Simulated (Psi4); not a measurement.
## Run report: CH₉NSi₂, single-point calculation

System: CH₉NSi₂.
Method: HF/6-311+G**, RHF (Psi4 1.11).

The geometry comes from this level: PBE0-D4/def2-TZVP.

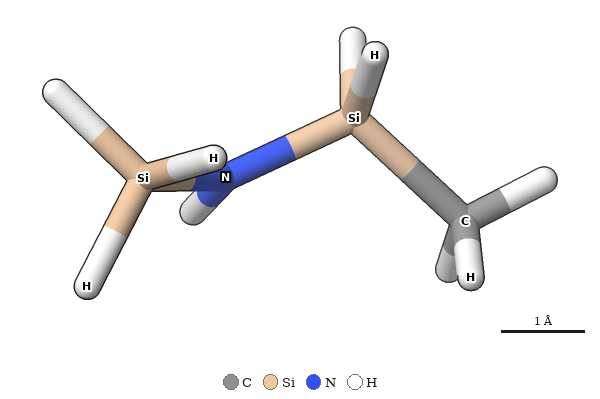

**Figure 1.** The structure as given in the input (stick view, seen at a tilt).

Results in brief:

- outcome: converged
- total energy: −675.518896 hartree
- basis functions: 158
- HOMO: −10.55 eV
- LUMO: 1.52 eV
- dipole moment: 1.11 D
- hardware: 1 thread of AMD EPYC (Zen 3), 64 GiB of memory available, shared host
- wall time: 8.1 s
- peak memory: 0.37 GiB

Input file (calc.inp):
```
memory 1.6 GB

molecule system {
  0 1
  C      0.548000     2.005600    -0.681400
  Si    -0.416900     0.418300    -0.851600
  N      0.330700    -0.910900    -0.035400
  Si    -0.254700    -1.802600     1.318600
  H      0.048800     2.818700    -1.215900
  H      0.644700     2.292400     0.368400
  H      1.553200     1.899700    -1.098200
  H     -0.565400     0.112100    -2.303700
  H     -1.769200     0.566800    -0.250900
  H      1.189600    -1.253400    -0.443100
  H     -1.238600    -0.954600     2.037800
  H      0.874300    -2.146100     2.226000
  H     -0.924100    -3.080700     0.944100
  symmetry c1
}

set globals {
  basis    6-311+G**
  scf_type df
  guess    sad
}

energy("scf")
print_variables()
```

Run as:
```bash
psi4 calc.inp calc.out -n 1
```

Log:
```
Psi4 1.11 release

   => Loading Basis Set <=

    Name: 6-311+G**
    Role: ORBITAL
    Keyword: BASIS

         ---------------------------------------------------------
                                   SCF
                              RHF Reference
                        1 Threads,   1525 MiB Core
         ---------------------------------------------------------

  ==> Geometry <==

    Molecular point group: c1
    Full point group: C1

    Geometry (in Angstrom), charge = 0, multiplicity = 1:

       Center              X                  Y                   Z               Mass
    ------------   -----------------  -----------------  -----------------  -----------------
         C            0.633366079746     2.303969272604    -0.732585555462    12.000000000000
         SI          -0.331533920254     0.716669272604    -0.902785555462    27.976926534650
         N            0.416066079746    -0.612530727396    -0.086585555462    14.003074004430
         SI          -0.169333920254    -1.504230727396     1.267414444538    27.976926534650
         H            0.134166079746     3.117069272604    -1.267085555462     1.007825032230
         H            0.730066079746     2.590769272604     0.317214444538     1.007825032230
         H            1.638566079746     2.198069272604    -1.149385555462     1.007825032230
         H           -0.480033920254     0.410469272604    -2.354885555462     1.007825032230
         H           -1.683833920254     0.865169272604    -0.302085555462     1.007825032230
         H            1.274966079746    -0.955030727396    -0.494285555462     1.007825032230
         H           -1.153233920254    -0.656230727396     1.986614444538     1.007825032230
         H            0.959666079746    -1.847730727396     2.174814444538     1.007825032230
         H           -0.838733920254    -2.782330727396     0.892914444538     1.007825032230

  Running in c1 symmetry.

  Rotational constants: A =      0.38746  B =      0.06272  C =      0.06007 [cm^-1]
  Rotational constants: A =  11615.67381  B =   1880.28540  C =   1800.75087 [MHz]
  Nuclear repulsion =  223.208070059514398

  Charge       = 0
  Multiplicity = 1
  Electrons    = 50
  Nalpha       = 25
  Nbeta        = 25

  ==> Algorithm <==

  SCF Algorithm Type is DF.
  DIIS enabled.
  MOM disabled.
  Fractional occupation disabled.
  Guess Type is SAD.
  Energy threshold   = 1.00e-06
  Density threshold  = 1.00e-06
  Integral threshold = 1.00e-12

  ==> Primary Basis <==

  Basis Set: 6-311+G**
    Blend: 6-311+G**
    Number of shells: 84
    Number of basis functions: 158
    Number of Cartesian functions: 162
    Spherical Harmonics?: true
    Max angular momentum: 2

   => Loading Basis Set <=

    Name: (6-311+G** AUX)
    Role: JKFIT
    Keyword: DF_BASIS_SCF

  ==> Integral Setup <==

  DFHelper Memory: AOs need 0.144 GiB; user supplied 1.118 GiB.
  SCF_SUBTYPE=INCORE selected. In-core MEM_DF algorithm will be used.
  Using in-core AOs.

  ==> MemDFJK: Density-Fitted J/K Matrices <==

    J tasked:                   Yes
    K tasked:                   Yes
    wK tasked:                   No
    Memory [MiB]:              1144
    Algorithm:                 Core
    Schwarz Cutoff:           1E-12
    Mask sparsity (%):       6.2490
    Fitting Condition:        1E-10

   => Auxiliary Basis Set <=

  Basis Set: (6-311+G** AUX)
    Blend: HEAVY-AUG-CC-PVTZ-JKFIT
    Number of shells: 234
    Number of basis functions: 770
    Number of Cartesian functions: 937
    Spherical Harmonics?: true
    Max angular momentum: 4

  Minimum eigenvalue in the overlap matrix is 4.2275526788E-04.
  Reciprocal condition number of the overlap matrix is 4.6236903855E-05.
    Using symmetric orthogonalization.

  ==> Pre-Iterations <==

  SCF Guess: Superposition of Atomic Densities via on-the-fly atomic UHF (no occupation information).

   -------------------------
    Irrep   Nso     Nmo
   -------------------------
     A        158     158
   -------------------------
    Total     158     158
   -------------------------

  ==> Iterations <==

                           Total Energy        Delta E     RMS |[F,P]|

   @DF-RHF iter SAD:  -674.72979532355089   -6.74730e+02   0.00000e+00
   @DF-RHF iter   1:  -675.31838019267093   -5.88585e-01   3.95407e-03 DIIS/ADIIS
   @DF-RHF iter   2:  -675.46602753635045   -1.47647e-01   2.11612e-03 DIIS/ADIIS
   @DF-RHF iter   3:  -675.51612456423936   -5.00970e-02   3.66138e-04 DIIS/ADIIS
   @DF-RHF iter   4:  -675.51862849143606   -2.50393e-03   1.13816e-04 DIIS/ADIIS
   @DF-RHF iter   5:  -675.51888384845540   -2.55357e-04   2.11307e-05 DIIS
   @DF-RHF iter   6:  -675.51889499325728   -1.11448e-05   5.61416e-06 DIIS
   @DF-RHF iter   7:  -675.51889583490595   -8.41649e-07   1.02126e-06 DIIS
   @DF-RHF iter   8:  -675.51889587341179   -3.85058e-08   1.99716e-07 DIIS
  Energy and wave function converged.

  ==> Post-Iterations <==

    Orbital Energies [Eh]
    ---------------------

    Doubly Occupied:

       1A    -68.785668     2A    -68.780596     3A    -15.531073
       4A    -11.204286     5A     -6.129971     6A     -6.125213
       7A     -4.237548     8A     -4.237279     9A     -4.236723
      10A     -4.232884    11A     -4.232476    12A     -4.231854
      13A     -1.133396    14A     -0.945986    15A     -0.728328
      16A     -0.703129    17A     -0.599242    18A     -0.563976
      19A     -0.559423    20A     -0.517116    21A     -0.507502
      22A     -0.476784    23A     -0.462956    24A     -0.456903
      25A     -0.387834

    Virtual:

      26A      0.055737    27A      0.067048    28A      0.068362
      29A      0.074795    30A      0.090549    31A      0.095711
      32A      0.098238    33A      0.119144    34A      0.128164
      35A      0.134130    36A      0.139380    37A      0.164427
      38A      0.178853    39A      0.184892    40A      0.201735
      41A      0.210033    42A      0.220151    43A      0.226131
      44A      0.235653    45A      0.263105    46A      0.269122
      47A      0.275776    48A      0.281023    49A      0.300888
      50A      0.314245    51A      0.343726    52A      0.351481
      53A      0.380529    54A      0.385718    55A      0.391053
      56A      0.395309    57A      0.436427    58A      0.478651
      59A      0.497736    60A      0.522273    61A      0.530114
      62A      0.545427    63A      0.571779    64A      0.596968
      65A      0.610507    66A      0.630218    67A      0.676020
      68A      0.730093    69A      0.740136    70A      0.761931
      71A      0.802241    72A      0.848763    73A      0.855600
      74A      0.870754    75A      0.879648    76A      0.916825
      77A      0.940331    78A      1.059483    79A      1.077749
      80A      1.090724    81A      1.097802    82A      1.117299
      83A      1.132109    84A      1.137044    85A      1.171540
      86A      1.214549    87A      1.270889    88A      1.336819
      89A      1.365661    90A      1.395305    91A      1.435301
      92A      1.454497    93A      1.485333    94A      1.518497
      95A      1.543008    96A      1.549339    97A      1.590237
      98A      1.593746    99A      1.708645   100A      1.721632
     101A      1.742512   102A      1.765437   103A      1.772514
     104A      1.831211   105A      1.849091   106A      1.882723
     107A      1.900090   108A      1.912852   109A      1.927239
     110A      1.937351   111A      1.964525   112A      2.043204
     113A      2.049970   114A      2.142829   115A      2.208549
     116A      2.256398   117A      2.271044   118A      2.356084
     119A      2.409196   120A      2.416375   121A      2.421422
     122A      2.460209   123A      2.516184   124A      2.532849
     125A      2.699022   126A      2.789737   127A      2.822544
     128A      2.840876   129A      2.860044   130A      2.877210
     131A      2.905296   132A      2.924247   133A      2.960181
     134A      2.972585   135A      3.011518   136A      3.045023
     137A      3.056862   138A      3.106364   139A      3.189433
     140A      3.392707   141A      3.631013   142A      4.149701
     143A      4.160015   144A      4.360960   145A      4.562829
     146A      4.938063   147A      6.264467   148A      6.301441
     149A     12.307614   150A     12.314009   151A     12.330729
     152A     12.340347   153A     12.365849   154A     12.435194
     155A     25.107910   156A     36.921587   157A    144.061341
     158A    144.094616

    Final Occupation by Irrep:
              A
    DOCC [    25 ]
    NA   [    25 ]
    NB   [    25 ]

  @DF-RHF Final Energy:  -675.51889587341179

   => Energetics <=

    Nuclear Repulsion Energy =            223.2080700595143981
    One-Electron Energy =               -1377.4376086057659450
    Two-Electron Energy =                 478.7106426728398674
    Total Energy =                       -675.5188958734117932

Computation Completed

Properties will be evaluated at   0.000000,   0.000000,   0.000000 [a0]

Properties computed using the SCF density matrix

 Multipole Moments:

 ------------------------------------------------------------------------------------
     Multipole            Electronic (a.u.)      Nuclear  (a.u.)        Total (a.u.)
 ------------------------------------------------------------------------------------

 L = 1.  Multiply by 2.5417464519 to convert [e a0] to [Debye]
 Dipole X            :         -0.1385436            0.5330993            0.3945557
 Dipole Y            :         -2.6221648            2.7409790            0.1188142
 Dipole Z            :          0.0267543           -0.1757025           -0.1489483
 Magnitude           :                                                    0.4381514

 ------------------------------------------------------------------------------------

	total time  =          6 seconds =       0.10 minutes

  Variable Map:
  ----------------------------------------------------------------------------
  "CURRENT ENERGY"           =>    -675.518895873412
  "CURRENT REFERENCE ENERGY" =>    -675.518895873412
  "DD SOLVATION ENERGY"      =>       0.000000000000
  "HF KINETIC ENERGY"        =>     675.352140649100
  "HF POTENTIAL ENERGY"      =>   -1350.871036522512
  "HF TOTAL ENERGY"          =>    -675.518895873412
  "HF VIRIAL RATIO"          =>       2.000246915963
  "NUCLEAR REPULSION ENERGY" =>     223.208070059514
  "ONE-ELECTRON ENERGY"      =>   -1377.437608605766
  "PCM POLARIZATION ENERGY"  =>       0.000000000000
  "PE ENERGY"                =>       0.000000000000
  "SCF ITERATION ENERGY"     =>    -675.518895873412
  "SCF ITERATIONS"           =>       8.000000000000
  "SCF TOTAL ENERGY"         =>    -675.518895873412
  "TWO-ELECTRON ENERGY"      =>     478.710642672840

  Array Variable Map:
  ----------------------------------------------------------------------------
  "CURRENT DIPOLE"           =>       0.394555710431 ... -0.148948271473 1 by 3
  "SCF DIPOLE"               =>       0.394555710431 ... -0.148948271473 1 by 3
  "SCF TOTAL ENERGIES"       =>    -674.729795323551 ... -675.518895873412 1 by 9

    Psi4 run time: 0:00:05.99
```

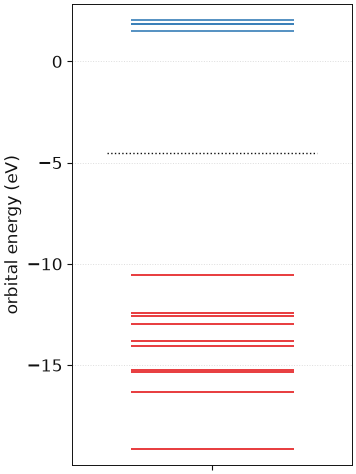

**Figure 2.** Orbital energies near the frontier; the dotted line parts filled from empty levels, and levels within 0.02 eV of each other stand side by side. Highest filled −10.55 eV, lowest empty 1.52 eV, 12.07 eV apart.
